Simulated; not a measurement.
# Sr2Ge2As: a trial structure relaxed, part 3 of 3

Where does this trial cell of Sr2Ge2As go when cell and atoms are let free?

DFT PBE, scalar-relativistic, plane waves, PAW. Earlier steps stand in the parts before.

## (4) Full relaxation

The end of the coarse run is made exact in the group found at a tolerance of 0.06 Å and reduced to its primitive cell.

input.yaml

```yaml
crystal:
  lattice:
    - [5.1543618797, 0.0, 0.0]
    - [0.0, 5.1543618797, 0.0]
    - [0.0, 0.0, 6.2428108882]
  atoms:
    - { symbol: Sr, position: [0.5, 0.0, 0.0051597103] }
    - { symbol: Sr, position: [0.0, 0.5, 0.0051597103] }
    - { symbol: Ge, position: [0.5, 0.0, 0.5007824511] }
    - { symbol: Ge, position: [0.0, 0.5, 0.5007824511] }
    - { symbol: As, position: [0.5, 0.5, 0.3331629871] }
basis:
  ecutwfc: 420
kpoints:
  mp_grid: { grid: [8, 8, 6] }
hamiltonian:
  xc: pbe
scf:
  occupations: { method: gaussian, width: 0.1 }
output:
  forces: true
  stress: true
  eigenvalues: true
relax:
  adjacent_minimum: "off"
  f_tol: 0.01
  max_steps: 80
  cell: { stress_tol: 0.05 }
```

On the command line:

```sh
dft run input.yaml --threads 1 --pin off --max-ram 2560MiB --backend cpu --events-out ev --progress --plain --runs-dir out
```

The log of the run:

```text
Warning: RAYON_NUM_THREADS=1 ignored (pool sized by the plan → 1); use --threads N
Engine: dft, x86_64-unknown-linux-gnu
Pseudopotentials: kind: paw
Pseudopotential: Sr, paw, valence charge 10, recommended cutoff 420 eV (normal), Sr.paw
Pseudopotential: Ge, paw, valence charge 14, recommended cutoff 420 eV (normal), Ge.paw
Pseudopotential: As, paw, valence charge 15, recommended cutoff 420 eV (normal), As.paw
Functional definition: PBE
  parameter kappa = 0.804
  parameter beta = 0.06672455060314922
  exchange = pbe_x(kappa = kappa, mu = beta*pi^2/3)
  correlation = pbe_c(beta = beta)
Crystal: 5 atoms, lattice volume = 165.856 Å³
Basis set: ecut = 420 eV, 3245 PW (Γ), exchange–correlation on 72×72×90 points (8 copies of the dense FFT grid, shifted against one another)
Bands: 38, of which v1, the nominal top of the filled ones, is band 32 counted from 1 (31 counted from 0)
Symmetry: 8 space group operations
Space group: P4mm (ITA 99), of the structure as read, at distance tolerance 5.5e-5 Å
k-points: 60 of 384 (time reversal used)
Non-local potential: Sr, projectors of the file, l = 0: 3, l = 1: 2, l = 2: 2
Non-local potential: Ge, projectors of the file, l = 0: 2, l = 1: 2, l = 2: 3, l = 3: 1
Non-local potential: As, projectors of the file, l = 0: 2, l = 1: 2, l = 2: 3, l = 3: 1
PAW form: soft (Blöchl's): semilocal exchange-correlation on the pseudo side does not see the compensation charge
PAW one-centre angular grid: Sr, 110 points (default); XC on 64 Gauss nodes
PAW one-centre angular grid: Ge, 590 points (default); XC on 64 Gauss nodes
PAW one-centre angular grid: As, 590 points (default); XC on 64 Gauss nodes
Initial density: superposition of atomic densities (neutral atoms: chi_scale 0, normalization atom), corrected by the library's trained network
Initial wavefunctions: pseudopotential atomic-orbital guess
Functional: x = pbe(κ = 0.804, μ = 0.2195149727645171), c = pbe(β = 0.06672455060314922)
SCF iter   1: F=—  HF=-20533.946624 eV  |F-HF|=—  |Δ(HF+E_count)|=         —  Δρ=3.09e-3  dr2=9.50e-2  ethr=1.77e-3  ⟨swp⟩=10.5  Hψ=11099  notcnv=0
preconditioner: auto → Kerker (q_TF=auto, 2.322 Å⁻¹)  [metal: Δε(μ)=0.007 eV  Ē_g=5.805 eV  σ=0.100 eV  W_gap=0.04  n_scr=28 (ndim 8)  ℏωp=11.9 eV  f_vac=0.000  D(μ)=5.04/eV (n_scr^D=28)]
SCF iter   2: F=—  HF=-20533.937803 eV  |F-HF|=—  |Δ(HF+E_count)|=   8.82e-3  Δρ=1.73e-3  dr2=2.98e-2  ethr=1.51e-4  ⟨swp⟩=1.2  Hψ=2776  notcnv=0  defer=4
SCF iter   3: F=—  HF=-20533.934023 eV  |F-HF|=—  |Δ(HF+E_count)|=   3.78e-3  Δρ=7.69e-4  dr2=2.29e-3  ethr=4.74e-5  ⟨swp⟩=2.7  Hψ=3377  notcnv=0  defer=4
SCF iter   4: F=—  HF=-20533.933374 eV  |F-HF|=—  |Δ(HF+E_count)|=   6.49e-4  Δρ=3.72e-4  dr2=8.34e-4  ethr=3.64e-6  ⟨swp⟩=2.0  Hψ=3651  notcnv=0  defer=4
SCF iter   5: F=—  HF=-20533.933242 eV  |F-HF|=—  |Δ(HF+E_count)|=   1.32e-4  Δρ=1.37e-4  dr2=6.68e-5  ethr=1.32e-6  ⟨swp⟩=2.0  Hψ=2512  notcnv=0  defer=4
SCF iter   6: F=—  HF=-20533.933262 eV  |F-HF|=—  |Δ(HF+E_count)|=   2.04e-5  Δρ=3.82e-5  dr2=6.17e-6  ethr=1.06e-7  ⟨swp⟩=2.0  Hψ=3691  notcnv=0  defer=6
SCF iter   7: F=—  HF=-20533.933263 eV  |F-HF|=—  |Δ(HF+E_count)|=   1.21e-6  Δρ=1.61e-5  dr2=1.07e-6  ethr=9.80e-9  ⟨swp⟩=2.0  Hψ=3975  notcnv=0  defer=6
SCF iter   8: F=—  HF=-20533.933264 eV  |F-HF|=—  |Δ(HF+E_count)|=   2.50e-7  Δρ=1.02e-5  dr2=3.25e-7  ethr=1.70e-9  ⟨swp⟩=2.0  Hψ=3970  notcnv=0  defer=6
SCF iter   9: F=-20533.933263 eV  HF=-20533.933263 eV  |F-HF|=4.90e-9  |Δ(HF+E_count)|=   1.82e-7  Δρ=3.29e-6  dr2=3.47e-8  ethr=1.59e-10  ⟨swp⟩=11.1  Hψ=11156  notcnv=0
SCF 1 converged in 9 iterations: F = -20533.933263 eV  dr2 = 3.47e-8
relax step   1: F+E_penalty+E_count = -20533.93326346 eV  Δ(F+E_penalty+E_count) = +0.000e0 eV  max|allowed force component| = 2.323e-1 eV/Å  Δτ_max = 0.0000 Å  P = -0.163 GPa  Ω = 165.856 Å³  (9 SCF iters, dr2 threshold 1.00e-7 eV, accepted)
Crystal: 5 atoms, lattice volume = 163.751 Å³
Basis set: ecut = 420 eV, 3189 PW (Γ), exchange–correlation on 72×72×90 points (8 copies of the dense FFT grid, shifted against one another)
Initial density: handed on by an earlier stage of this run
Initial wavefunctions: those handed on with the density
iter 1 solved again at ethr=5.73e-5 eV; its pass at ethr=3.10e-3 eV (dr2=3.61e-2 eV) is discarded
SCF iter   1: F=—  HF=-20533.959351 eV  |F-HF|=—  |Δ(HF+E_count)|=         —  Δρ=2.84e-3  dr2=3.74e-2  ethr=5.73e-5  ⟨swp⟩=1.1  Hψ=11416  notcnv=0
preconditioner: auto → Kerker (q_TF=auto, 2.327 Å⁻¹)  [metal: Δε(μ)=0.006 eV  Ē_g=5.779 eV  σ=0.100 eV  W_gap=0.04  n_scr=28 (ndim 8)  ℏωp=12.0 eV  f_vac=0.000  D(μ)=5.43/eV (n_scr^D=36)]
SCF iter   2: F=—  HF=-20533.954391 eV  |F-HF|=—  |Δ(HF+E_count)|=   4.96e-3  Δρ=1.53e-3  dr2=1.18e-2  ethr=5.73e-5  ⟨swp⟩=1.0  Hψ=2282  notcnv=0
SCF iter   3: F=—  HF=-20533.952236 eV  |F-HF|=—  |Δ(HF+E_count)|=   2.16e-3  Δρ=4.41e-4  dr2=6.15e-4  ethr=1.88e-5  ⟨swp⟩=3.0  Hψ=3966  notcnv=0
SCF iter   4: F=—  HF=-20533.952007 eV  |F-HF|=—  |Δ(HF+E_count)|=   2.29e-4  Δρ=1.97e-4  dr2=2.22e-4  ethr=9.77e-7  ⟨swp⟩=2.0  Hψ=3704  notcnv=0
SCF iter   5: F=—  HF=-20533.952006 eV  |F-HF|=—  |Δ(HF+E_count)|=   1.08e-6  Δρ=7.38e-5  dr2=3.28e-5  ethr=3.52e-7  ⟨swp⟩=1.9  Hψ=2477  notcnv=0
SCF iter   6: F=—  HF=-20533.952000 eV  |F-HF|=—  |Δ(HF+E_count)|=   5.46e-6  Δρ=2.18e-5  dr2=2.02e-6  ethr=5.21e-8  ⟨swp⟩=2.0  Hψ=3756  notcnv=0
SCF iter   7: F=-20533.952000 eV  HF=-20533.952000 eV  |F-HF|=4.52e-7  |Δ(HF+E_count)|=  6.88e-10  Δρ=1.05e-5  dr2=3.76e-7  ethr=7.94e-10  ⟨swp⟩=8.1  Hψ=10791  notcnv=0
SCF 2 converged in 7 iterations: F = -20533.952000 eV  dr2 = 3.76e-7
relax step   2: F+E_penalty+E_count = -20533.95199996 eV  Δ(F+E_penalty+E_count) = -1.874e-2 eV  max|allowed force component| = 5.625e-2 eV/Å  Δτ_max = 0.0492 Å  P = -0.099 GPa  Ω = 163.751 Å³  energy of the carried Pulay correction = +1.416e-4 eV  (7 SCF iters, dr2 threshold 5.00e-7 eV, accepted)
Crystal: 5 atoms, lattice volume = 163.381 Å³
Basis set: ecut = 420 eV, 3181 PW (Γ), exchange–correlation on 72×72×90 points (8 copies of the dense FFT grid, shifted against one another)
iter 1 solved again at ethr=1.27e-6 eV; its pass at ethr=3.10e-3 eV (dr2=7.97e-4 eV) is discarded
SCF iter   1: F=—  HF=-20533.952920 eV  |F-HF|=—  |Δ(HF+E_count)|=         —  Δρ=3.56e-4  dr2=9.17e-4  ethr=1.27e-6  ⟨swp⟩=3.0  Hψ=11707  notcnv=0
preconditioner: auto → Kerker (q_TF=auto, 2.328 Å⁻¹)  [metal: Δε(μ)=0.015 eV  Ē_g=5.804 eV  σ=0.100 eV  W_gap=0.08  n_scr=28 (ndim 8)  ℏωp=12.0 eV  f_vac=0.000  D(μ)=5.37/eV (n_scr^D=36)]
SCF iter   2: F=—  HF=-20533.952815 eV  |F-HF|=—  |Δ(HF+E_count)|=   1.04e-4  Δρ=2.08e-4  dr2=3.41e-4  ethr=1.27e-6  ⟨swp⟩=1.0  Hψ=2282  notcnv=0
SCF iter   3: F=—  HF=-20533.952752 eV  |F-HF|=—  |Δ(HF+E_count)|=   6.37e-5  Δρ=6.40e-5  dr2=2.49e-5  ethr=5.41e-7  ⟨swp⟩=2.6  Hψ=3547  notcnv=0
SCF iter   4: F=—  HF=-20533.952790 eV  |F-HF|=—  |Δ(HF+E_count)|=   3.87e-5  Δρ=3.63e-5  dr2=8.67e-6  ethr=3.96e-8  ⟨swp⟩=2.0  Hψ=4041  notcnv=0
SCF iter   5: F=—  HF=-20533.952789 eV  |F-HF|=—  |Δ(HF+E_count)|=   1.74e-6  Δρ=1.11e-5  dr2=6.11e-7  ethr=1.38e-8  ⟨swp⟩=2.0  Hψ=2642  notcnv=0
SCF iter   6: F=-20533.952789 eV  HF=-20533.952789 eV  |F-HF|=7.24e-8  |Δ(HF+E_count)|=   1.15e-8  Δρ=5.30e-6  dr2=8.09e-8  ethr=3.14e-10  ⟨swp⟩=7.2  Hψ=10543  notcnv=0
SCF 3 converged in 6 iterations: F = -20533.952789 eV  dr2 = 8.09e-8
relax step   3: F+E_penalty+E_count = -20533.95278862 eV  Δ(F+E_penalty+E_count) = -7.887e-4 eV  max|allowed force component| = 1.195e-2 eV/Å  Δτ_max = 0.0052 Å  P = -0.020 GPa  Ω = 163.381 Å³  energy of the carried Pulay correction = +1.667e-4 eV  (6 SCF iters, dr2 threshold 1.98e-7 eV, accepted)
Crystal: 5 atoms, lattice volume = 163.279 Å³
iter 1 solved again at ethr=6.31e-8 eV; its pass at ethr=3.10e-3 eV (dr2=3.98e-5 eV) is discarded
SCF iter   1: F=—  HF=-20533.952797 eV  |F-HF|=—  |Δ(HF+E_count)|=         —  Δρ=1.03e-4  dr2=4.19e-5  ethr=6.31e-8  ⟨swp⟩=3.0  Hψ=11018  notcnv=0
preconditioner: auto → Kerker (q_TF=auto, 2.328 Å⁻¹)  [metal: Δε(μ)=0.015 eV  Ē_g=5.807 eV  σ=0.100 eV  W_gap=0.09  n_scr=28 (ndim 8)  ℏωp=12.0 eV  f_vac=0.000  D(μ)=5.37/eV (n_scr^D=36)]
SCF iter   2: F=—  HF=-20533.952822 eV  |F-HF|=—  |Δ(HF+E_count)|=   2.42e-5  Δρ=5.44e-5  dr2=1.34e-5  ethr=6.31e-8  ⟨swp⟩=1.1  Hψ=2288  notcnv=0
SCF iter   3: F=—  HF=-20533.952820 eV  |F-HF|=—  |Δ(HF+E_count)|=   1.91e-6  Δρ=8.68e-6  dr2=3.57e-7  ethr=2.13e-8  ⟨swp⟩=2.0  Hψ=2620  notcnv=0
SCF iter   4: F=—  HF=-20533.952820 eV  |F-HF|=—  |Δ(HF+E_count)|=   5.13e-7  Δρ=3.57e-6  dr2=2.61e-8  ethr=5.66e-10  ⟨swp⟩=2.0  Hψ=4054  notcnv=0
SCF iter   5: F=—  HF=-20533.952820 eV  |F-HF|=—  |Δ(HF+E_count)|=   1.63e-8  Δρ=1.98e-6  dr2=1.05e-8  ethr=1.42e-11  ⟨swp⟩=5.8  Hψ=9420  notcnv=0
SCF iter   6: F=-20533.952820 eV  HF=-20533.952820 eV  |F-HF|=1.71e-10  |Δ(HF+E_count)|=   1.50e-9  Δρ=7.25e-7  dr2=1.89e-9  ethr=1.42e-11  ⟨swp⟩=4.7  Hψ=7392  notcnv=0
SCF 4 converged in 6 iterations: F = -20533.952820 eV  dr2 = 1.89e-9
relax step   4: F+E_penalty+E_count = -20533.95282024 eV  Δ(F+E_penalty+E_count) = -3.162e-5 eV  max|allowed force component| = 8.596e-4 eV/Å  Δτ_max = 0.0020 Å  P = -0.004 GPa  Ω = 163.279 Å³  energy of the carried Pulay correction = +1.737e-4 eV  (6 SCF iters, dr2 threshold 8.93e-9 eV, accepted)
Initial wavefunctions: pseudopotential atomic-orbital guess (no wavefunctions were taken with the density)
iter 1 solved again at ethr=2.72e-7 eV; its pass at ethr=3.10e-3 eV (dr2=1.71e-4 eV) is discarded
SCF iter   1: F=—  HF=-20533.951511 eV  |F-HF|=—  |Δ(HF+E_count)|=         —  Δρ=2.08e-4  dr2=1.66e-6  ethr=2.72e-7  ⟨swp⟩=4.0  Hψ=17878  notcnv=0
preconditioner: auto → Kerker (q_TF=auto, 2.328 Å⁻¹)  [metal: Δε(μ)=0.015 eV  Ē_g=5.808 eV  σ=0.100 eV  W_gap=0.09  n_scr=28 (ndim 8)  ℏωp=12.0 eV  f_vac=0.000  D(μ)=5.37/eV (n_scr^D=36)]
SCF iter   2: F=—  HF=-20533.952369 eV  |F-HF|=—  |Δ(HF+E_count)|=   8.58e-4  Δρ=1.05e-4  dr2=4.01e-7  ethr=2.63e-9  ⟨swp⟩=2.4  Hψ=4297  notcnv=0
SCF iter   3: F=—  HF=-20533.952641 eV  |F-HF|=—  |Δ(HF+E_count)|=   2.72e-4  Δρ=1.10e-5  dr2=6.81e-9  ethr=6.36e-10  ⟨swp⟩=2.0  Hψ=2648  notcnv=0
SCF iter   4: F=—  HF=-20533.952644 eV  |F-HF|=—  |Δ(HF+E_count)|=   2.99e-6  Δρ=1.01e-6  dr2=1.97e-9  ethr=1.08e-11  ⟨swp⟩=2.0  Hψ=4055  notcnv=0
SCF iter   5: F=—  HF=-20533.952644 eV  |F-HF|=—  |Δ(HF+E_count)|=  5.46e-10  Δρ=3.78e-7  dr2=6.29e-10  ethr=3.12e-12  ⟨swp⟩=2.0  Hψ=3875  notcnv=0
SCF iter   6: F=—  HF=-20533.952644 eV  |F-HF|=—  |Δ(HF+E_count)|=    0.00e0  Δρ=1.54e-7  dr2=1.17e-10  ethr=1.00e-12  ⟨swp⟩=3.0  Hψ=4137  notcnv=0
SCF iter   7: F=-20533.952644 eV  HF=-20533.952644 eV  |F-HF|=1.09e-11  |Δ(HF+E_count)|=  1.82e-11  Δρ=9.75e-8  dr2=3.54e-11  ethr=1.00e-12  ⟨swp⟩=5.9  Hψ=9259  notcnv=0
SCF 5 converged in 7 iterations: F = -20533.952644 eV  dr2 = 3.54e-11
relax step   5: F+E_penalty+E_count = -20533.95264368 eV  Δ(F+E_penalty+E_count) = +1.766e-4 eV  max|allowed force component| = 8.419e-4 eV/Å  Δτ_max = 0.0000 Å  P = -0.003 GPa  Ω = 163.279 Å³  stress off target by 3.69e-3 GPa  SCF on the basis re-selected at this cell (its energy is not comparable with the rows above)  (7 SCF iters)
basis re-selected at this cell: Δ(F+E_penalty+E_count) = +1.766e-4 eV, ΔP = +0.000 GPa vs the last step (what re-selecting the basis moved, of the pressure what is left beyond the Pulay correction that the steps carried, after the strain that the cell walked since its last selection, with what the two solves' SCF thresholds leave and, on support functions, any second-order correction that the steps lacked; it is no measure of the basis error at this ecutwfc). This SCF's stress stands 3.69e-3 GPa from its target on what of the cell is left free (relax.cell.stress_tol is 5.00e-2 GPa) and its largest allowed force component is 8.42e-4 eV/Å (relax.f_tol is 1.00e-2 eV/Å): within both
SCF converged after 7 iterations
Free energy (F): -20533.952644 eV
Harris-Foulkes:  -20533.952644 eV  (|F-HF|=1.09e-11)
Internal energy: -20533.925815 eV  (E = F + TS)
E sigma→0 (E₀):  -20533.939229 eV
Entropy (-TS):   -0.026829 eV (-5.366 meV/atom)
Fermi energy:    7.059387 eV
--- Per-component energies (eV) ---
  E_band       = -841.660626
  E_kinetic    = 809.567740
  E_local      = -9325.402636  (includes V_loc(G=0)·N_el)
  E_nonlocal   = 562.745664
  E_hartree    = 4049.592890
  E_xc         = -573.796463
  E_vxc        = -527.966201  (∫ρ·V_xc dr)
  E_paw        = -11255.875415  (= ΣΔE_a)
  E_vpaw       = -459.791816  (= ΣTr[D̂ρ^β])
  E_aug_tail   = 0.000725  (compensation charges beyond the density's cutoff)
  E_ewald      = -4800.758320
  E_smearing   = -0.026829  (= −TS)
  E_closure    = -0.000000  (closes the sum)
  Σ components = -20533.952644   (vs F -20533.952644, Δ=0.00e0)
--- Forces (eV/Å), atoms counted from 1 ---
  atom   1  Sr     0.00000000     0.00000000    -0.00074440
  atom   2  Sr    -0.00000000    -0.00000000    -0.00074440
  atom   3  Ge     0.00000000     0.00000000     0.00032091
  atom   4  Ge    -0.00000000    -0.00000000     0.00032091
  atom   5  As     0.00000000     0.00000000     0.00084058
  max |Σ_I F_I| component: 6.40e-6 eV/Å
--- Stress (GPa, compression-positive) ---
       -0.003346       0.000000      -0.000000
        0.000000      -0.003346      -0.000000
       -0.000000      -0.000000      -0.003691
  P = ⅓ Tr σ = -0.0035 GPa (-0.035 kbar)
--- Band table (eV; the first three rows and the last of 60) ---
  k-point 0: bands = ["-29.1275", "-29.0444", "-28.6942", "-28.6898", "-28.6449", "-28.6449", "-28.6207", "-17.5808", "-17.5806", "-17.5691", "-17.5584", "-17.4960", "-17.4960", "-17.4813", "-17.4813", "-17.4716", "-17.4634", "-11.4279", "-11.4279", "-11.1193", "-10.9776", "-10.9776", "-10.9748", "-4.6237", "-0.1501", "0.1591", "3.3480", "3.3480", "4.3189", "5.7530", "6.3998", "7.5125", "7.5125", "7.7769", "7.9628", "8.8935", "9.1114", "9.1114"]
  k-point 1: bands = ["-29.1275", "-29.0444", "-28.6942", "-28.6898", "-28.6449", "-28.6449", "-28.6207", "-17.5808", "-17.5806", "-17.5691", "-17.5584", "-17.4960", "-17.4960", "-17.4813", "-17.4813", "-17.4721", "-17.4639", "-11.4278", "-11.4278", "-11.1218", "-10.9775", "-10.9775", "-10.9752", "-4.5956", "-0.1751", "0.2134", "3.3157", "3.3157", "4.2660", "5.7305", "6.4033", "7.3360", "7.6279", "7.6279", "7.9729", "8.7324", "9.0964", "9.0964"]
  k-point 2: bands = ["-29.1274", "-29.0443", "-28.6942", "-28.6898", "-28.6449", "-28.6449", "-28.6207", "-17.5808", "-17.5806", "-17.5691", "-17.5584", "-17.4960", "-17.4960", "-17.4813", "-17.4813", "-17.4731", "-17.4649", "-11.4274", "-11.4274", "-11.1267", "-10.9773", "-10.9773", "-10.9761", "-4.5382", "-0.2283", "0.3283", "3.2541", "3.2541", "4.2248", "5.4749", "6.5453", "6.6575", "7.8289", "7.8289", "7.9935", "8.6557", "9.2445", "9.2445"]
  k-point 59: bands = ["-29.0854", "-29.0854", "-28.6948", "-28.6898", "-28.6443", "-28.6443", "-28.6207", "-17.5742", "-17.5742", "-17.5699", "-17.5699", "-17.4993", "-17.4924", "-17.4841", "-17.4793", "-17.4688", "-17.4688", "-11.5365", "-11.4922", "-11.0434", "-11.0434", "-10.9300", "-10.9260", "-3.8370", "-0.9909", "-0.9909", "3.8863", "4.2838", "4.2838", "4.4650", "7.8114", "7.8114", "7.8446", "8.0463", "9.0094", "9.0094", "9.1469", "9.6242"]
--- Relaxed structure (4 steps of the walk, 4 accepted, 1 SCFs on fresh bases) ---
  F+E_penalty+E_count = -20533.95264368 eV   max|allowed force component| = 8.419e-4 eV/Å   (the final SCF, on the basis selected at the relaxed cell)
  cell:  # Å, volume = 163.2792 Å³
    - [5.091914105130729, -5.6461890625804463e-36, -4.3362732000617824e-33]
    - [-5.6461890625804463e-36, 5.091914105130729, 0.0]
    - [-5.251966039515088e-33, 0.0, 6.297509895546116]
  atoms:
    - { symbol: Sr, position: [0.49999999999999994, 8.352389719038111e-53, 0.005069353422144438] }
    - { symbol: Sr, position: [2.4362013243306917e-33, 0.49999999999999994, 0.005069353422144438] }
    - { symbol: Ge, position: [0.49999999999999994, 8.352389719038111e-53, 0.5046436897868201] }
    - { symbol: Ge, position: [7.443118156544078e-33, 0.49999999999999994, 0.5046436897868201] }
    - { symbol: As, position: [0.49999999999999994, 0.49999999999999994, 0.3256212234820709] }
```

Run time: 4.5 min. Hardware: 1 thread of Intel Xeon Platinum 8259CL at 2.50GHz (Skylake/Cascade Lake), shared host; peak memory 0.64 GiB.

The steps of the relaxation:

```
step  energy from step 1 (eV/cell)  largest force component (eV/Å)  pressure (GPa)  volume (Å³)
   1                        0.0000                          0.2323           -0.16       165.86
   2                       -0.0187                          0.0562           -0.10       163.75
   3                       -0.0195                          0.0120           -0.02       163.38
   4                       -0.0196                          0.0009            0.00       163.28
   5                       -0.0194                          0.0008            0.00       163.28
```

Step 1 is the start. Step 5 repeats the geometry before it on a plane-wave basis chosen anew for that cell, so its energy need not be comparable with the rows above.

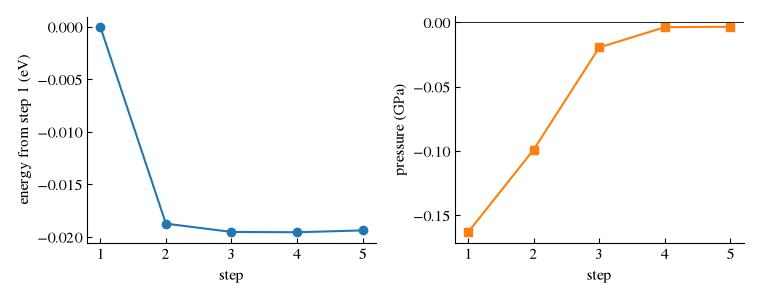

Energy and pressure along the relaxation.

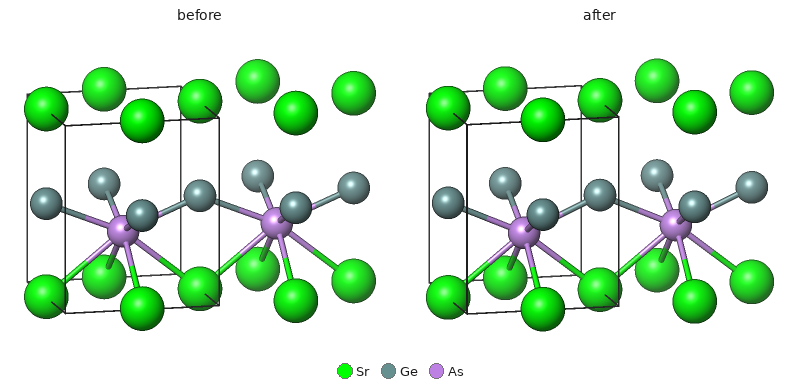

The structure before (left) and after (right) the relaxation, drawn at the same scale. The change is too small to see at this scale.

|  | before | after | change |
| --- | --- | --- | --- |
| a (Å) | 5.154 | 5.092 | -1.2 % |
| b (Å) | 5.154 | 5.092 | -1.2 % |
| c (Å) | 6.243 | 6.298 | +0.9 % |
| volume (Å³/atom) | 33.17 | 32.66 | -1.6 % |
| shortest distance (Å) | 2.782 | 2.784 | +0.1 % |
| space group (0.01 Å) | P4mm | P4mm | same |

The run keeps the 8 symmetry operations of the start, so it could not have lowered the symmetry.

## (5) Variant: lower_state_search standard

input.yaml

```yaml
crystal:
  lattice:
    - [5.0919141051, 0.0, 0.0]
    - [0.0, 5.0919141051, 0.0]
    - [0.0, 0.0, 6.2975098955]
  atoms:
    - { symbol: Sr, position: [0.5, 0.0, 0.0050693534] }
    - { symbol: Sr, position: [0.0, 0.5, 0.0050693534] }
    - { symbol: Ge, position: [0.5, 0.0, 0.5046436898] }
    - { symbol: Ge, position: [0.0, 0.5, 0.5046436898] }
    - { symbol: As, position: [0.5, 0.5, 0.3256212235] }
basis:
  ecutwfc: 420
kpoints:
  mp_grid: { grid: [8, 8, 6] }
hamiltonian:
  xc: pbe
scf:
  occupations: { method: gaussian, width: 0.1 }
  lower_state_search: standard
output:
  forces: true
  eigenvalues: true
  stress: true
```

On the command line:

```sh
dft run input.yaml --threads 1 --pin off --max-ram 2560MiB --backend cpu --events-out ev --progress --plain --runs-dir out
```

The log of the run (excerpt; [...] marks lines left out):

```text
Warning: RAYON_NUM_THREADS=1 ignored (pool sized by the plan → 1); use --threads N
[...]
Pseudopotentials: kind: paw
Pseudopotential: Sr, paw, valence charge 10, recommended cutoff 420 eV (normal), Sr.paw
Pseudopotential: Ge, paw, valence charge 14, recommended cutoff 420 eV (normal), Ge.paw
Pseudopotential: As, paw, valence charge 15, recommended cutoff 420 eV (normal), As.paw
Functional definition: PBE
[...]
Crystal: 5 atoms, lattice volume = 163.279 Å³
[...]
  atom   2  Sr     0.00000000     0.00000000    -0.00070121
  atom   3  Ge     0.00000000     0.00000000     0.00032491
  atom   4  Ge    -0.00000000     0.00000000     0.00032491
  atom   5  As    -0.00000000     0.00000000     0.00083051
[...]
--- Stress (GPa, compression-positive) ---
       -0.003363       0.000000       0.000000
        0.000000      -0.003363       0.000000
        0.000000       0.000000      -0.003759
  P = ⅓ Tr σ = -0.0035 GPa (-0.035 kbar)
--- Band table (eV; the first three rows and the last of 60) ---
[...]
```

Run time: 51 s. Hardware: 1 thread of Intel Xeon Platinum 8259CL at 2.50GHz (Skylake/Cascade Lake), shared host; peak memory 0.6 GiB.

```
    run     ending  energy change  pressure (GPa)  gap (eV)  force (eV/Å)  cycles     time
 step 4  converged              0             0.0      0.00          0.00       -  4.5 min
variant  converged   0.0 meV/atom             0.0      0.00          0.00       8     51 s
```

The changed input (search for lower states) leaves the energy the same to the digits printed.

## (6) Summary of results

This closing draws on all 3 parts. Changes of volume or cell count from the first structure of part 1.

```
                              quantity                                                                      value
symmetry at the end (tolerance 0.05 Å)                                                  space group P4mm (No. 99)
                     conventional cell  a = 5.092 Å, b = 5.092 Å, c = 6.298 Å, α = 90.00°, β = 90.00°, γ = 90.00°
                                volume                                                              32.66 Å³/atom
              energy over the elements                                                              +0.12 eV/atom
                       gap on the mesh                                                               none (metal)
```

**Reading.** The space group P4mm (No. 99) is kept, and the volume per atom grows by 23.9 % from the first guess. With a positive formation energy it can't be a ground state. No finished test with a distortion of lower symmetry is shown, so the end may be a saddle point.
